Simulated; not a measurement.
```sh
dft run in.yaml --threads 2 --pin off --events-out ev --progress --plain --max-ram 4352MiB
```

```yaml
crystal:
  periodic: [false, false, false]
  atoms:
    - {symbol: Si, position_ang: [1.158359, -1.591661, 0.625710]}
    - {symbol: S, position_ang: [-0.528425, -1.444294, -0.444330]}
    - {symbol: S, position_ang: [-0.659722, 2.010651, -0.253563]}
    - {symbol: H, position_ang: [-1.963393, 2.058350, 0.073825]}
    - {symbol: H, position_ang: [-0.570661, 0.003437, -0.356573]}
    - {symbol: H, position_ang: [-0.903930, 2.190542, -1.563894]}
    - {symbol: H, position_ang: [1.830275, -0.389882, 1.151050]}
    - {symbol: H, position_ang: [1.725881, -2.923622, 0.885054]}
basis:
  gaussian: {orbitals: def2-TZVPP}
total_charge: 1
hamiltonian: {xc: pbe0, dispersion: d4}
output: {orbitals: {seedname: orbitals}}
```

Work out the structure from the coordinates.

It has 8 atoms: 5 hydrogen, 2 sulfur and 1 silicon (H5S2Si(+)). Judged by distances it falls into 2 fragments: H3SSi, H2S. This geometry has Cs symmetry. Coordination: 1 Si trigonal planar; 2 S bent.

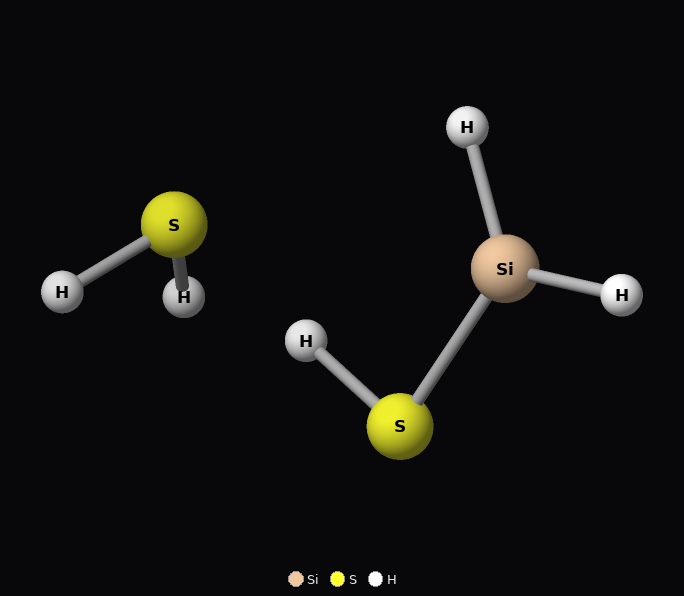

Timing: the PBE0-D4/def2-TZVPP run behind this (8 atoms in its input) took 2.5 s of wall time on 2 threads of Arm Neoverse V2. The host was shared, and the program was a development build.
